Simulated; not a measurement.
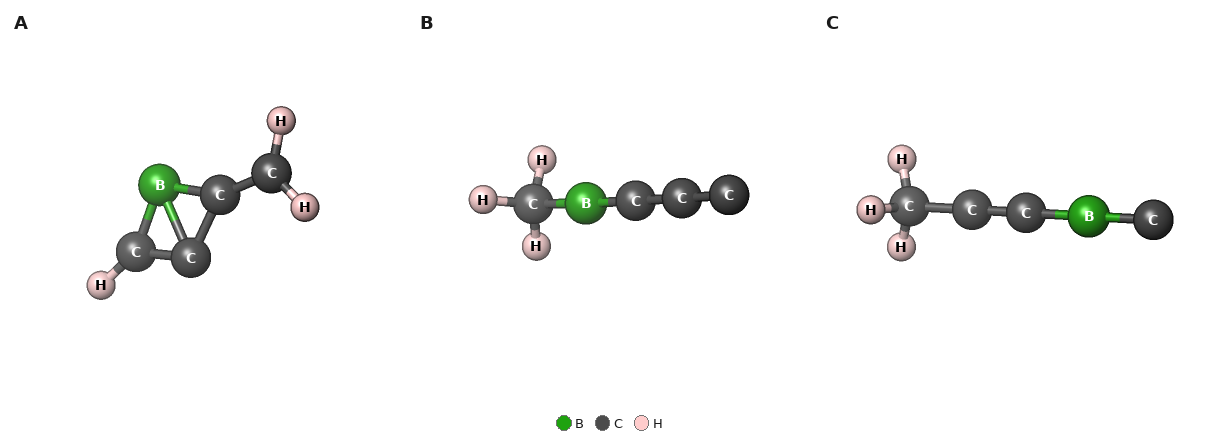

3 stationary structures of one formula. Geometries: PBE-D4/def2-SVP. Electronic energies: PBE-D4/def2-SVP, without zero-point energy. No frequency run is at hand to confirm each as a minimum. Each is one conformer, not always the lowest.

**Which structure is the most stable?**

A is lowest (Cs); B lies 239.9 kJ/mol above it, C lies 363.7 kJ/mol above it.

Timing: 3 timed runs behind this (inputs of 8 atoms) took 30 to 37 s of wall time each, on 2 threads of Arm Neoverse V1. The hosts were shared with other jobs. The program was a development build.
